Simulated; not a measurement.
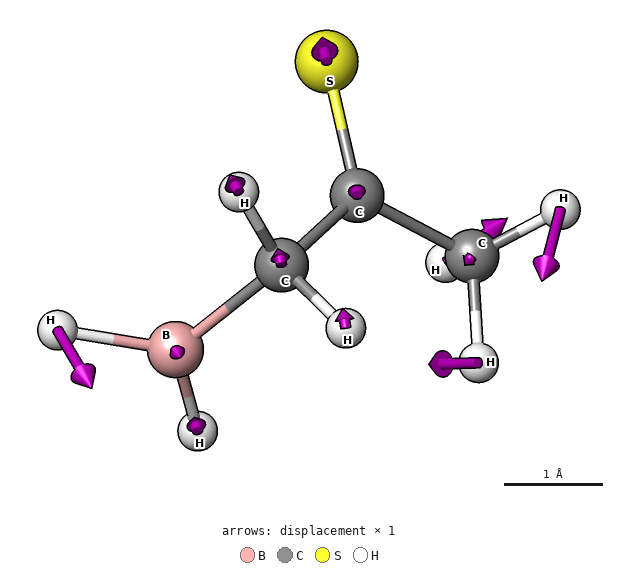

A relaxation of C3H7BS (coarse preliminary run). The starting structure is drawn; purple arrows show the displacements, at their true length. The two geometries are superimposed by the best rigid fit.

A ball-and-stick model, seen at a tilt.

The start comes from a force field.

Method: RKS PBE-D4/def2-SVP.

Input
```yaml
crystal:
  periodic: [false, false, false]
  atoms:
    - {symbol: B, position_ang: [-1.714600, 0.400600, 0.247900]}
    - {symbol: C, position_ang: [-0.407700, 0.070500, 0.978100]}
    - {symbol: C, position_ang: [0.751100, 0.353000, 0.076500]}
    - {symbol: C, position_ang: [1.275300, -0.635800, -0.959100]}
    - {symbol: S, position_ang: [1.482600, 1.602700, 0.166100]}
    - {symbol: H, position_ang: [-2.491700, 1.267100, 0.699300]}
    - {symbol: H, position_ang: [-2.023600, -0.087500, -0.773500]}
    - {symbol: H, position_ang: [-0.302400, 0.663300, 1.923900]}
    - {symbol: H, position_ang: [-0.425400, -0.987900, 1.284900]}
    - {symbol: H, position_ang: [0.548900, -1.541900, -0.905500]}
    - {symbol: H, position_ang: [2.237500, -0.972700, -0.753300]}
    - {symbol: H, position_ang: [1.147100, -0.186600, -1.951200]}
basis:
  gaussian: {orbitals: def2-SVP}
hamiltonian: {xc: pbe, dispersion: d4}
relax: {f_tol: 0.03, max_steps: 200}
```

Command:
```bash
dft run in.yaml --threads 4 --pin off --events-out ev --progress --plain --max-ram 10444MiB
```

Question: Atoms of which element are displaced furthest, and by how much?

Answer: Hydrogen: up to 0.97 Å, against 0.40 Å for sulfur.

Question: What did the optimiser do to the structure, and how much energy did it gain?

Answer: The largest move after the best rigid fit is that of H11, 0.97 Å. By element the largest moves are H 0.97 Å, S 0.40 Å, C 0.21 Å, B 0.15 Å. Near-neighbour distances that change, for instance: C3–S5 1.451 → 1.645 Å, C4–H11 1.040 → 1.113 Å, C4–H10 1.163 → 1.112 Å, B1–H7 1.173 → 1.217 Å. Bond angles that change, for instance: B1–C2–H9 109.0° → 98.8°, C2–C3–C4 123.6° → 116.3°, C4–C3–S5 115.3° → 122.6°. Among other motions, groups turn about C3–C4 by about 50°, B1–C2 by about 35°. After 12 accepted moves (15 points after the start) the energy has fallen by 1.559 eV. Largest force component: 11 eV/Å at the start, 0.015 eV/Å at the end. The line search rejected the trial steps at points 6, 10, 13 of the run, counted from 0. Cost: 21 s on 4 threads of Arm Neoverse V1 (shared host).
